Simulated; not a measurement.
# CH4GaS (doublet): what the fields show

```xyz
7

C     0.3466    0.2910   -0.0723
Ga   -1.1045   -1.0455    0.2341
S    -3.1449   -0.2515    0.7222
H     1.3179   -0.1856   -0.2604
H     0.0696    0.9109   -0.9400
H     0.4202    0.9366    0.8174
H    -2.7579    1.0447    0.6688
```

Geometry: PBE0-D3(BJ)/def2-SVP.

Theory: isolated molecule in a Gaussian basis; Kohn-Sham density functional theory, functional PBE0.

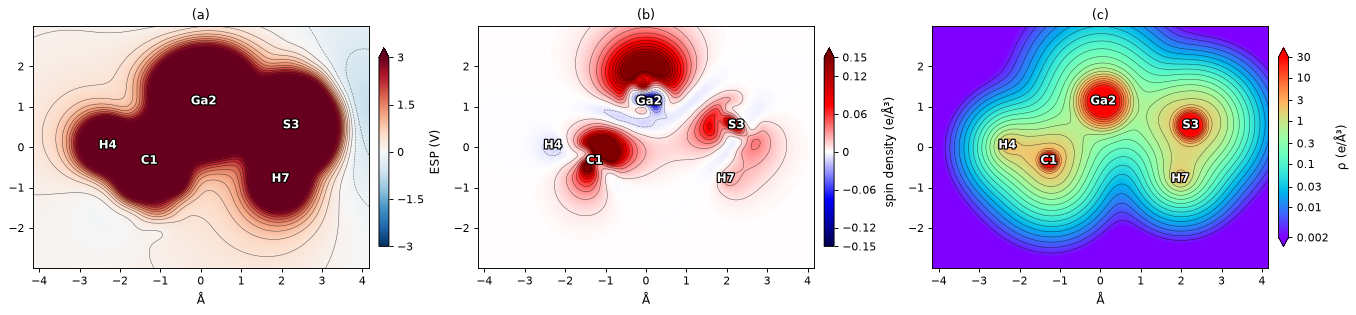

Figure 1. (a) electrostatic potential; (b) spin density; (c) total electron density on the plane of atoms C1, Ga2 and S3.

Q: What does the map show?

A: The section cuts through C, Ga, S and H sites. C–Ga (2.00 Å): the density is about 0.73 e/Å³ at the midpoint. Ga–S (2.24 Å): the density is about 0.64 e/Å³ at the midpoint. C–H (1.10 Å): the density is about 1.9 e/Å³ at the midpoint. S–H (1.35 Å): ρ at the midpoint is about 1.4 e/Å³. The unpaired spin (1 electron) lies mostly on Ga2 (about 0.7), C1 (about 0.1) and S3 (about 0.1), in electrons by Hirshfeld's partition. In this plane, outside the dense part of the molecule, the potential is most negative (−0.7 V) near S3.

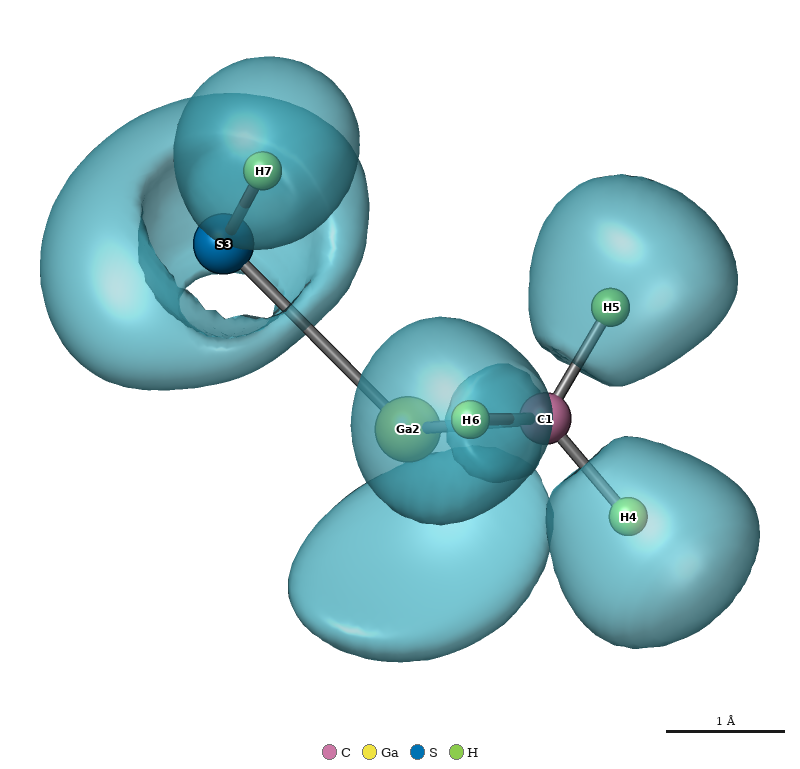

Figure 2. Isosurface of the ELF at 0.8 (cyan), seen at an oblique angle. Only the valence region is drawn (cores and ρ < 0.01 e/Å³ removed).

Q: Identify the bonds, lone pairs and shells in this picture.

A: At this value the surface marks out four regions around hydrogen nuclei, one lobe of the valence shell of C pointing towards Ga (polar bonds), one lobe on Ga, pointing away from the bonds (non-bonding electrons) and one region wrapped around S (its valence shell). Profiles from the grid: C–Ga (2.00 Å): the ELF peaks at about 0.90 in the valence shell of C, 0.7 Å from its nucleus, and is about 0.55 at the midpoint. Ga–S (2.24 Å): the ELF peaks at about 0.85 in the valence shell of S, 0.9 Å from its nucleus, and is about 0.65 at the midpoint.

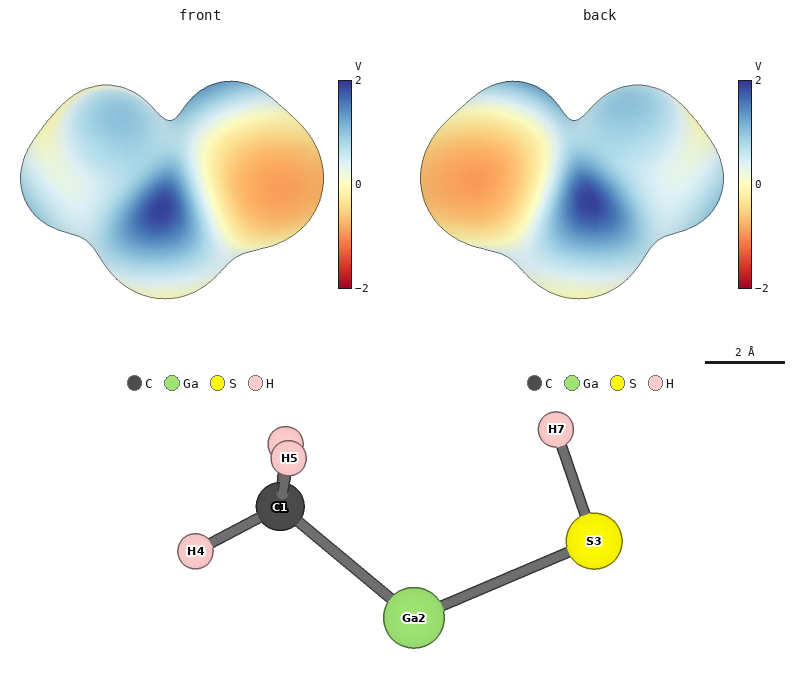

Figure 3. The molecular electrostatic potential painted on the density surface at 0.002 e/bohr³, seen from the front and from behind; red is negative and blue positive. The bare structure is drawn below in the same view.

Q: Describe the electrostatic potential map.

A: The most negative region (about −0.9 V) lies over S3, the most positive (about +1.9 V) over Ga2.

Q: What dipole moment does the calculation give?

A: Its dipole moment is 2.05 D.

The run behind this (7 atoms in its input) took 6.9 s of wall time on 2 threads of Arm Neoverse V2. Launch command: `dft run input.yaml --threads 2 --pin off --max-ram 4350MiB --events-out events.jsonl --progress --plain --runs-dir runs`. The host was shared with other jobs. The program was a development build.
